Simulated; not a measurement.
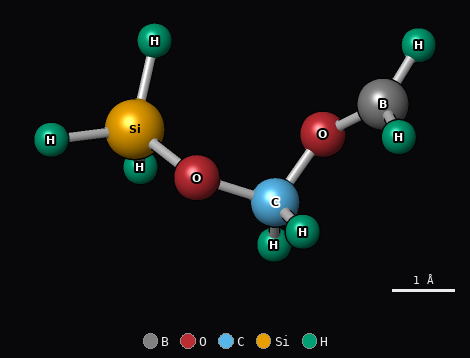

The input geometry (ball-and-stick view, seen at a tilt). Bond lengths as drawn: B–H 1.19 to 1.20 Å, B–O 1.35 Å, C–H 1.09 to 1.10 Å, C–O 1.38 to 1.41 Å, H–Si 1.48 to 1.49 Å and O–Si 1.66 Å.

Single-point calculation, with input and output: CH7BO2Si

System: CH7BO2Si, SMILES BOCO[SiH3].
Method: CCSDT(Q)/B/MINI, RHF.

The geometry comes from this level: PBE0-D4/def2-TZVP.

The program's output:
```
Functional definition: HF
  name "HF"
  exchange = exact_x
  correlation = 0
434 factors; integrals over basis functions are off by at most 1.3e0 eV
522 factors; integrals over basis functions are off by at most 2.3e-1 eV
mean field evaluation 1: about -13650.9783 eV, gradient 2.5e1 eV
mean field evaluation 2: about -13652.9484 eV, gradient 8.6e0 eV
mean field evaluation 4: about -13653.1733 eV, gradient 3.0e-1 eV
mean field evaluation 8: about -13650.9786 eV, gradient 2.5e1 eV
mean field -13653.17409132 eV, -501.7448934024 hartree, gradient 1.3e-6 eV, S^2 0.000000; 0 other end points of the search recorded, 0 dependent functions left out
9 core orbitals not correlated: weight in the atoms' cores, before any rotation towards them, 1.000 or more for the frozen orbitals, at most 0.000 for the correlated occupied ones
reference -13653.17409132 eV, -501.7448934024 hartree; 15, 15 occupied and 12, 12 virtual orbitals, 522 factors
second order -5.30874726 eV of doubles, -0.00000000 eV of singles
cycle   1  -5.99261158 eV  change   -6.8e-1 eV  update   1.2e-1
cycle   2  -6.51652746 eV  change   -5.2e-1 eV  update   4.8e-2
cycle   3  -6.75270099 eV  change   -2.4e-1 eV  update   2.6e-2
cycle   4  -6.76198398 eV  change   -9.3e-3 eV  update   6.7e-3
cycle   5  -6.75896086 eV  change    3.0e-3 eV  update   3.7e-3
cycle   6  -6.75828225 eV  change    6.8e-4 eV  update   1.1e-3
cycle   7  -6.75830520 eV  change   -2.3e-5 eV  update   5.2e-4
cycle   8  -6.75821779 eV  change    8.7e-5 eV  update   2.1e-4
cycle   9  -6.75813819 eV  change    8.0e-5 eV  update   8.6e-5
cycle  10  -6.75815797 eV  change   -2.0e-5 eV  update   3.6e-5
cycle  11  -6.75815606 eV  change    1.9e-6 eV  update   1.8e-5
cycle  12  -6.75816606 eV  change   -1.0e-5 eV  update   8.4e-6
cycle  13  -6.75816387 eV  change    2.2e-6 eV  update   4.1e-6
cycle  14  -6.75816243 eV  change    1.4e-6 eV  update   1.8e-6
perturbative correction 0.00980232 eV, 0.0003602286 hartree
Total energy: -13659.92245144 eV, -501.9928910624 hartree
```

This output came from the following input.

The input:
```yaml
crystal:
  periodic: [false, false, false]
  atoms:
    - symbol: B
      position_ang: [-0.993800, 1.105800, 1.714600]
    - symbol: O
      position_ang: [-0.900300, 0.494100, 0.520100]
    - symbol: C
      position_ang: [0.062800, 0.880200, -0.438100]
    - symbol: O
      position_ang: [1.057000, -0.073900, -0.536100]
    - symbol: Si
      position_ang: [0.769800, -1.656100, -0.936800]
    - symbol: H
      position_ang: [-0.274600, 2.033900, 1.969300]
    - symbol: H
      position_ang: [-1.816500, 0.687900, 2.473800]
    - symbol: H
      position_ang: [-0.470100, 0.992000, -1.389600]
    - symbol: H
      position_ang: [0.525500, 1.826600, -0.143300]
    - symbol: H
      position_ang: [-0.224800, -1.713800, -2.042400]
    - symbol: H
      position_ang: [0.265300, -2.436800, 0.219100]
    - symbol: H
      position_ang: [2.076700, -2.195300, -1.376500]
basis:
  gaussian:
    orbitals: MINI.json
    fitting: {mean_field: x2c-jfit, correlation: def2-TZVP-rifit.json}
accuracy: low
correlation: {method: ccsdt_q_b, electrons: outside_noble_gas}
```

Command:
```bash
dft run molecule.yaml --threads 1 --pin off --max-ram 2610MiB --events-out events.jsonl --progress --plain --runs-dir runs
```

Summary:

- outcome: converged
- total energy: −501.992891 hartree
- SCF energy: −501.744893 hartree
- MP2 energy: −501.939986 hartree
- correlation energy: −0.247998 hartree
- basis functions: 36
- T1 diagnostic: 0.015
- SCF solution under orbital rotations: stable
- hardware: 1 thread of Intel Xeon @ 2.50GHz (Skylake/Cascade Lake), 64 GiB of memory available, shared host
- wall time: 11 s
- peak memory: 0.25 GiB

The input asks for low accuracy.
